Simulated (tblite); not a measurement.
Run report: C$_{4}$HNO$_{2}$, molecular dynamics (part 1 of 2)

- system: C$_{4}$HNO$_{2}$, SMILES N#CC#CC(=O)O
- method: GFN2-xTB Langevin dynamics, gas phase (tblite 0.8.0)

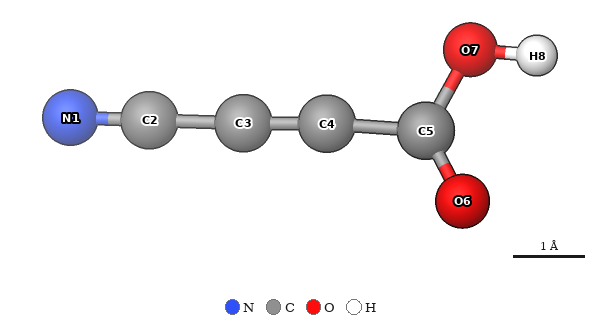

The structure as given in the input (ball-and-stick view, seen at an oblique angle; atoms are numbered from 1 in the order of the input).

**The input**
```
{"job": {"kind": "md", "xc": "GFN2-xTB", "basis": "xTB", "temperature": 200, "steps": 2000, "every": 50}, "charge": 0, "multiplicity": 1}
N      3.762295    -0.543608    -0.564137
C      2.645131    -0.331906    -0.406906
C      1.316817    -0.084480    -0.219920
C      0.134789     0.104604    -0.046203
C     -1.261221     0.423221     0.139979
O     -1.714961     1.526575     0.009881
O     -1.969240    -0.656967     0.470695
H     -2.904554    -0.428026     0.592045
```

The first line tells a small driver script what to run in tblite; the rest is the geometry in Å.

Hardware: 1 CPU thread, shared host.

Run as:
```bash
OMP_NUM_THREADS=1 python <driver script> task.json out
```

**Output**
```
t/fs     T/K      E/eV
    0.0   156.0   -544.57296
   25.0   136.9   -544.46320
   50.0   260.3   -544.33041
   75.0   228.9   -544.43838
  100.0   183.6   -544.47097
  125.0   233.9   -544.34866
  150.0   228.7   -544.42122
  175.0   200.9   -544.35608
  200.0   209.1   -544.39431
  225.0   194.1   -544.44218
  250.0   155.5   -544.37682
  275.0   250.7   -544.43162
  300.0   161.4   -544.40102
  325.0   203.1   -544.41185
  350.0   141.6   -544.40454
  375.0   165.0   -544.35371
  400.0   241.7   -544.42277
  425.0   133.8   -544.33318
  450.0   148.3   -544.35550
  475.0   288.9   -544.50611
  500.0   184.6   -544.45390
  525.0   269.8   -544.47112
  550.0   259.6   -544.43390
  575.0   187.2   -544.22805
  600.0   300.1   -544.25114
  625.0   313.3   -544.26137
  650.0   151.7   -544.27224
  675.0   175.2   -544.38606
  700.0   158.8   -544.37981
  725.0   167.4   -544.36253
  750.0   218.3   -544.41993
  775.0   178.7   -544.29986
  800.0   242.9   -544.45143
  825.0   185.6   -544.42918
  850.0   313.1   -544.47642
  875.0   221.8   -544.36606
  900.0   173.8   -544.36231
  925.0   298.1   -544.40360
  950.0   213.8   -544.42242
  975.0   106.8   -544.40445
 1000.0   145.2   -544.41803
```

**Trajectory as extended XYZ (Å, eV, eV/Å), 41 frames, from step=0 to step=40**
```
8
Properties=species:S:1:pos:R:3:forces:R:3 step=0 time_fs=0.0 energy=-544.57296 temperature=156.0
N     3.7623   -0.5436   -0.5641    0.0035   0.0008   0.0004
C     2.6451   -0.3319   -0.4069    0.0001  -0.0002  -0.0034
C     1.3168   -0.0845   -0.2199   -0.0049   0.0011   0.0039
C     0.1348    0.1046   -0.0462    0.0015  -0.0035   0.0004
C    -1.2612    0.4232    0.1400   -0.0013  -0.0028  -0.0017
O    -1.7150    1.5266    0.0099    0.0001   0.0046  -0.0001
O    -1.9692   -0.6570    0.4707    0.0005  -0.0017   0.0005
H    -2.9046   -0.4280    0.5920    0.0004   0.0017   0.0000
8
Properties=species:S:1:pos:R:3:forces:R:3 step=1 time_fs=25.0 energy=-544.46320 temperature=136.9
N     3.7284   -0.5568   -0.5753    1.2503  -0.3936  -0.2427
C     2.6105   -0.3601   -0.4842   -0.5097   0.5087   0.1925
C     1.3159   -0.0340   -0.2728   -0.1382  -0.2122  -0.0064
C     0.1583    0.1298    0.0195   -0.6041  -0.4819   0.3082
C    -1.2458    0.3999    0.2031    0.0458   0.6252  -0.3707
O    -1.6489    1.5221    0.0234   -0.3635  -0.1437   0.1208
O    -2.0030   -0.6579    0.4818   -0.6996   0.2295  -0.3223
H    -2.9692   -0.4355    0.3698    1.0190  -0.1320   0.3207
8
Properties=species:S:1:pos:R:3:forces:R:3 step=2 time_fs=50.0 energy=-544.33041 temperature=260.3
N     3.7402   -0.6014   -0.6932   -0.3497   0.2595  -0.1093
C     2.6256   -0.3511   -0.5646   -0.6378  -0.4338   0.3819
C     1.2711   -0.1689   -0.3041    1.8415   0.0453  -0.2790
C     0.1957    0.0752    0.1762   -2.1960   0.9827  -0.3381
C    -1.2596    0.4663    0.2332    1.5806   1.0508  -0.0061
O    -1.6900    1.5931    0.1248    0.7216  -1.1085   0.1243
O    -1.9744   -0.6083    0.4138    0.6855  -0.9974   0.1199
H    -2.8629   -0.3621    0.5885   -1.6456   0.2015   0.1064
8
Properties=species:S:1:pos:R:3:forces:R:3 step=3 time_fs=75.0 energy=-544.43838 temperature=228.9
N     3.6564   -0.6003   -0.8886    0.9037  -0.3224  -0.3443
C     2.5612   -0.4824   -0.5893   -0.3055   0.3859   0.3643
C     1.2976   -0.2068   -0.1927   -1.8437   0.5723   0.3022
C     0.1729    0.1859    0.0943    1.1692  -1.2633  -0.3585
C    -1.2339    0.4865    0.2923    1.4085  -0.8452  -0.3425
O    -1.5757    1.6216    0.2986   -1.1648   1.1027   0.2392
O    -1.9854   -0.6114    0.3680   -0.7648   0.7651   0.3143
H    -2.9205   -0.3237    0.5215    0.5975  -0.3951  -0.1747
8
Properties=species:S:1:pos:R:3:forces:R:3 step=4 time_fs=100.0 energy=-544.47097 temperature=183.6
N     3.6336   -0.6767   -1.0035    0.2306  -0.1716  -0.0694
C     2.5804   -0.5071   -0.5841    0.0024   0.1787   0.1669
C     1.3382   -0.1985   -0.1247   -1.5341   0.2707  -0.1212
C     0.1551    0.0775    0.0245    1.2052   0.2711   0.2122
C    -1.1912    0.5281    0.3070   -0.5100   0.2681  -0.1672
O    -1.5972    1.6619    0.4321    0.8224  -0.7935  -0.0973
O    -2.0073   -0.5325    0.3303   -0.5409   0.3311  -0.0571
H    -2.9282   -0.1921    0.3714    0.3243  -0.3547   0.1331
8
Properties=species:S:1:pos:R:3:forces:R:3 step=5 time_fs=125.0 energy=-544.34866 temperature=233.9
N     3.5968   -0.7817   -1.0076   -1.0352   0.4782   0.7391
C     2.5863   -0.4634   -0.5334    1.5210  -0.7367  -0.9185
C     1.3181   -0.1863   -0.1660   -0.8952   0.4503   0.2668
C     0.1640    0.1149    0.0710    0.2583  -0.5617  -0.6555
C    -1.2069    0.5103    0.2241   -0.8027   1.2629   1.5870
O    -1.4689    1.6841    0.4562   -0.0382  -1.5420  -0.5872
O    -2.0832   -0.5134    0.3099   -0.5157   0.6169   0.3131
H    -2.9986   -0.2761    0.6723    1.5077   0.0321  -0.7448
8
Properties=species:S:1:pos:R:3:forces:R:3 step=6 time_fs=150.0 energy=-544.42122 temperature=228.7
N     3.6094   -0.7663   -0.9570    0.4630  -0.1791   0.0280
C     2.5594   -0.5043   -0.5841   -0.1610   0.2125  -0.3112
C     1.2895   -0.1401   -0.2615    1.4022  -0.4266  -0.1534
C     0.1302   -0.0011   -0.0076   -1.5620   0.3732   0.9238
C    -1.1714    0.5099    0.3711   -0.1103  -1.4101  -1.4372
O    -1.4122    1.6617    0.4546   -0.1061   1.9332   0.6192
O    -2.1118   -0.4326    0.3405    1.2450  -1.1047   0.0944
H    -2.9812   -0.0829    0.4262   -1.1707   0.6015   0.2364
8
Properties=species:S:1:pos:R:3:forces:R:3 step=7 time_fs=175.0 energy=-544.35608 temperature=200.9
N     3.6524   -0.7844   -0.8905    2.5342  -0.6814  -0.7047
C     2.5824   -0.4956   -0.6881   -3.3634   0.9421   1.2643
C     1.2929   -0.1409   -0.3008   -0.0582  -0.3828  -0.3524
C     0.1127   -0.0442   -0.0150   -0.0079   0.4053  -0.4902
C    -1.2190    0.5349    0.2620    0.7256  -3.7444   0.5002
O    -1.3526    1.6643    0.5120   -0.5334   2.9624   0.2359
O    -2.1765   -0.4169    0.4032    0.3507   0.5783  -0.2879
H    -3.0244   -0.0236    0.6914    0.3524  -0.0794  -0.1651
8
Properties=species:S:1:pos:R:3:forces:R:3 step=8 time_fs=200.0 energy=-544.39431 temperature=209.1
N     3.6297   -0.7900   -0.8606    0.7206  -0.0257   0.0429
C     2.5575   -0.4821   -0.6070   -0.4629  -0.2253  -0.4579
C     1.2376   -0.2345   -0.4220   -0.9192   0.4419   0.6829
C     0.0884    0.0130   -0.0972    1.4721  -1.0886  -0.3057
C    -1.1682    0.4686    0.3354   -1.1478   2.7459  -0.2358
O    -1.2918    1.6836    0.4873    0.0320  -1.1909   0.2053
O    -2.1791   -0.3691    0.4361    0.5256  -1.0771  -0.0110
H    -2.9917    0.0327    0.7511   -0.2204   0.4197   0.0793
8
Properties=species:S:1:pos:R:3:forces:R:3 step=9 time_fs=225.0 energy=-544.44218 temperature=194.1
N     3.6584   -0.7752   -0.8287   -2.2050   0.4140   0.1212
C     2.5208   -0.5508   -0.7056    1.3360  -0.3144   0.0203
C     1.1965   -0.2485   -0.4511    1.2284  -0.2989  -0.1639
C     0.0628   -0.0437   -0.0862    0.8787   0.2821  -0.3355
C    -1.1514    0.5487    0.3123   -1.7092   1.3819   0.8282
O    -1.3381    1.7324    0.5392    0.5246  -1.2882  -0.4048
O    -2.0939   -0.3812    0.4610   -0.3705  -0.3596   0.0190
H    -2.9596   -0.0504    0.7650    0.3170   0.1831  -0.0845
8
Properties=species:S:1:pos:R:3:forces:R:3 step=10 time_fs=250.0 energy=-544.37682 temperature=155.5
N     3.6507   -0.7618   -0.8517   -0.4094   0.0429  -0.2141
C     2.5238   -0.5444   -0.7642    0.1670  -0.0428   0.3783
C     1.2164   -0.2687   -0.4623   -0.0649   0.2453   0.0620
C     0.1325    0.1053   -0.0607    1.0530  -1.1409  -0.4398
C    -1.1383    0.5434    0.3561   -1.8320  -2.4239  -0.0652
O    -1.3702    1.6755    0.5624   -0.5588   2.3994   0.5160
O    -2.1335   -0.4370    0.4651    1.4684   1.0056  -0.2878
H    -2.9760    0.0051    0.6612    0.1768  -0.0856   0.0507
8
Properties=species:S:1:pos:R:3:forces:R:3 step=11 time_fs=275.0 energy=-544.43162 temperature=250.7
N     3.6534   -0.8041   -0.9051    0.3781  -0.0847  -0.1113
C     2.5603   -0.5200   -0.7272   -1.3544   0.2721   0.2341
C     1.2438   -0.1674   -0.4627    0.2088  -0.1939   0.2423
C     0.1063    0.0327   -0.0750    1.0534   0.5653  -0.5166
C    -1.1565    0.5691    0.3229   -1.9090  -0.6222   0.9201
O    -1.4714    1.7042    0.5995    0.8023  -0.9849  -0.5355
O    -2.0556   -0.4786    0.4723    0.8481   1.1182  -0.1522
H    -2.8828   -0.1250    0.8343   -0.0274  -0.0699  -0.0810
8
Properties=species:S:1:pos:R:3:forces:R:3 step=12 time_fs=300.0 energy=-544.40102 temperature=161.4
N     3.5966   -0.8445   -0.9365   -0.6957   0.4160   0.2572
C     2.5402   -0.4651   -0.6686    0.1784  -0.4079  -0.2614
C     1.2352   -0.1334   -0.3818    2.6171  -0.4802  -0.4972
C     0.0866    0.1406   -0.2225   -1.2977  -0.0983   0.3659
C    -1.1648    0.5102    0.3171   -1.8324   1.5156   0.6719
O    -1.4096    1.6812    0.5901    0.1107  -1.7442  -0.2801
O    -2.0246   -0.5196    0.5140   -0.5171   1.0830   0.3778
H    -2.9007   -0.2158    0.9219    1.4369  -0.2840  -0.6341
8
Properties=species:S:1:pos:R:3:forces:R:3 step=13 time_fs=325.0 energy=-544.41185 temperature=203.1
N     3.5837   -0.8089   -0.9394   -0.9529   0.2212   0.1790
C     2.4988   -0.4798   -0.7060    1.5707  -0.2285  -0.2842
C     1.2516   -0.0622   -0.4047   -1.3404  -0.0020  -0.0942
C     0.0506    0.1271   -0.2934    1.4332  -0.3622  -0.2104
C    -1.1879    0.5200    0.2875   -0.0349  -1.4231   0.4445
O    -1.4050    1.6247    0.6428   -0.5758   1.8370   0.2714
O    -1.9643   -0.5326    0.5776    1.2332  -0.5151  -1.0878
H    -2.7459   -0.2643    1.0175   -1.3331   0.4727   0.7817
8
Properties=species:S:1:pos:R:3:forces:R:3 step=14 time_fs=350.0 energy=-544.40454 temperature=141.6
N     3.5976   -0.7619   -0.9700    0.5097  -0.1951  -0.0408
C     2.5068   -0.4915   -0.7552   -0.5929   0.2916  -0.1448
C     1.2172   -0.1210   -0.5074   -1.4722   0.1757   0.2815
C     0.0317    0.1295   -0.3106    1.6675   0.1019   0.2248
C    -1.1884    0.5344    0.3817    0.4225   0.3186  -0.7206
O    -1.4963    1.6621    0.6405    0.0461  -0.1013   0.0686
O    -1.8532   -0.5599    0.6524   -1.9462  -0.5908   1.2033
H    -2.7086   -0.4201    1.1881    1.3656  -0.0006  -0.8720
8
Properties=species:S:1:pos:R:3:forces:R:3 step=15 time_fs=375.0 energy=-544.35371 temperature=165.0
N     3.5843   -0.7497   -0.9806    1.4405  -0.3088  -0.3092
C     2.4838   -0.4892   -0.8541   -0.0680  -0.1110  -0.0306
C     1.2024   -0.2157   -0.5862   -0.8692   0.4601   0.2686
C     0.1468    0.2040   -0.1792   -1.7248   0.0564   0.4109
C    -1.1951    0.5229    0.3720    0.8014   1.9558   0.3664
O    -1.5748    1.6739    0.5502    0.4557  -1.8891  -0.4932
O    -1.8222   -0.5626    0.7912    2.1894  -0.8182  -1.3728
H    -2.6112   -0.3861    1.2291   -2.2251   0.6547   1.1599
8
Properties=species:S:1:pos:R:3:forces:R:3 step=16 time_fs=400.0 energy=-544.42277 temperature=241.7
N     3.5754   -0.7573   -1.0816   -0.7526   0.0350   0.0980
C     2.4569   -0.5423   -0.8907    1.3375  -0.1702  -0.4460
C     1.1786   -0.2070   -0.6156   -0.2553   0.0755   0.3450
C     0.1168    0.1294   -0.1482   -0.5554   0.4948   0.2650
C    -1.1400    0.5682    0.4496   -0.0399  -0.9639  -0.7037
O    -1.6093    1.6634    0.4329    0.2596   0.5528   0.1230
O    -1.7651   -0.5034    0.9469   -1.1247   0.5850   1.4419
H    -2.5483   -0.1927    1.5231    1.1309  -0.6091  -1.1233
8
Properties=species:S:1:pos:R:3:forces:R:3 step=17 time_fs=425.0 energy=-544.33318 temperature=133.8
N     3.5591   -0.7447   -1.1764   -1.4220   0.2412   0.3695
C     2.4578   -0.5152   -0.8982    0.6397  -0.0623  -0.3306
C     1.1515   -0.2098   -0.5586    2.1856  -0.4934  -0.5147
C     0.1108    0.1715   -0.1094   -1.1425  -0.0957   0.2261
C    -1.1934    0.5143    0.4094    1.5412   0.4094   0.1349
O    -1.5911    1.6382    0.3510   -0.9112   0.4110  -0.1082
O    -1.7048   -0.4934    1.0858    2.4478  -1.1331  -1.1324
H    -2.5390   -0.2736    1.3586   -3.3387   0.7228   1.3554
8
Properties=species:S:1:pos:R:3:forces:R:3 step=18 time_fs=450.0 energy=-544.35550 temperature=148.3
N     3.5694   -0.7378   -1.2322   -0.3277  -0.0273  -0.1852
C     2.4692   -0.5086   -0.9935   -0.6510   0.3381   0.7599
C     1.2123   -0.1629   -0.5049    0.4735  -0.2037  -0.4423
C     0.1102    0.1269   -0.0879    0.8195   0.3835  -0.0055
C    -1.1330    0.5504    0.5062   -0.7359  -0.1147  -1.0722
O    -1.6938    1.6120    0.3549    0.8084  -0.5592   0.3651
O    -1.7071   -0.5148    1.0678   -2.0264   1.3033   1.2164
H    -2.6037   -0.1464    1.4422    1.6397  -1.1200  -0.6362
8
Properties=species:S:1:pos:R:3:forces:R:3 step=19 time_fs=475.0 energy=-544.50611 temperature=288.9
N     3.5229   -0.6613   -1.3447    1.2088  -0.2537  -0.4285
C     2.4751   -0.4173   -0.9761   -1.4971   0.2396   0.4813
C     1.2055   -0.1468   -0.5277    0.4809   0.1044  -0.0038
C     0.1633    0.2011   -0.0247   -0.2736  -0.1344  -0.3656
C    -1.1696    0.4834    0.4457    0.2173  -0.4618   1.0676
O    -1.7334    1.5364    0.3767   -0.0821   0.0043  -0.2996
O    -1.6445   -0.5816    1.1435   -0.0204   0.7230  -0.5107
H    -2.5037   -0.3166    1.5109   -0.0339  -0.2215   0.0592
8
Properties=species:S:1:pos:R:3:forces:R:3 step=20 time_fs=500.0 energy=-544.45390 temperature=184.6
N     3.4394   -0.5816   -1.4928    1.4331  -0.3552  -0.6777
C     2.4221   -0.3955   -1.0234   -0.7764   0.2654   0.4322
C     1.2261   -0.1158   -0.4520    1.6988  -0.4864  -0.7544
C     0.1379    0.1796   -0.0811   -2.1837   0.6128   1.2953
C    -1.1291    0.4861    0.5518   -0.2695  -1.1364  -0.4213
O    -1.7288    1.5041    0.3880   -0.2167   0.1341   0.3975
O    -1.5657   -0.6294    1.1991    0.6369   0.6881  -0.3800
H    -2.4460   -0.5507    1.5747   -0.3225   0.2775   0.1085
```

The tblite run behind this (8 atoms in its input) needed 21 s of wall time on one thread (processor not recorded).
